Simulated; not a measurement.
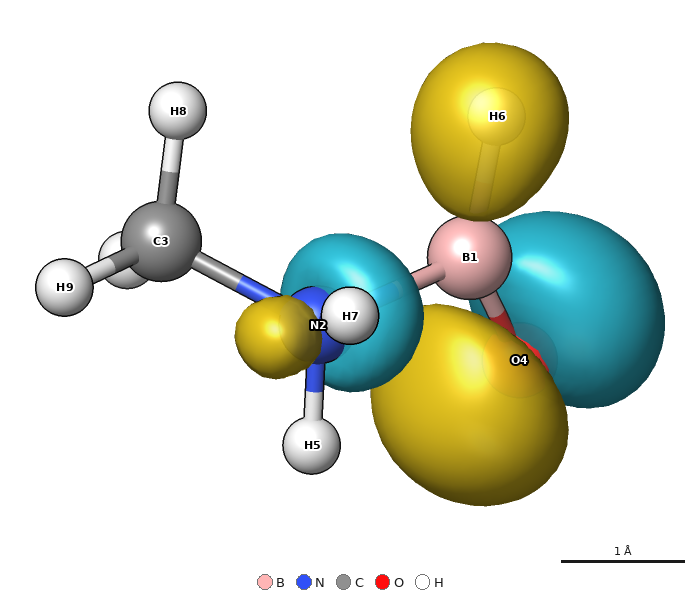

The picture shows: CH$_{6}$BNO. The HOMO at ±0.15 Å⁻³ᐟ² (yellow and cyan are the two phases), seen at a tilt.

The product side of a reaction path; geometry: PBE0-D4/def2-TZVP.

All numbers below come from RKS PBE0-D4/def2-TZVPP.

```xyz
10

B    -1.1492    0.9798    0.1851
N     0.3707    0.3972   -0.2699
C     0.5736   -1.0152    0.0832
O    -1.8990    1.2696   -0.7686
H     0.3597    0.5326   -1.2782
H    -1.1900    0.9713    1.3948
H     1.1132    0.9720    0.1200
H     0.4714   -1.1237    1.1627
H     1.5537   -1.3779   -0.2290
H    -0.2041   -1.6054   -0.4000
```

Describe this orbital and give its energy.

Answer. It lies mainly on O4 (about 65 %), B1 (about 10 %), N2 (about 10 %) and H6 (about 10 %); largely a lone pair of O4. Its energy is −6.53 eV.

Time and hardware: the PBE0-D4/def2-TZVPP run behind this (10 atoms in its input) took 1.5 s on 4 threads of Arm Neoverse V2. The host was shared, and the program was a development build.
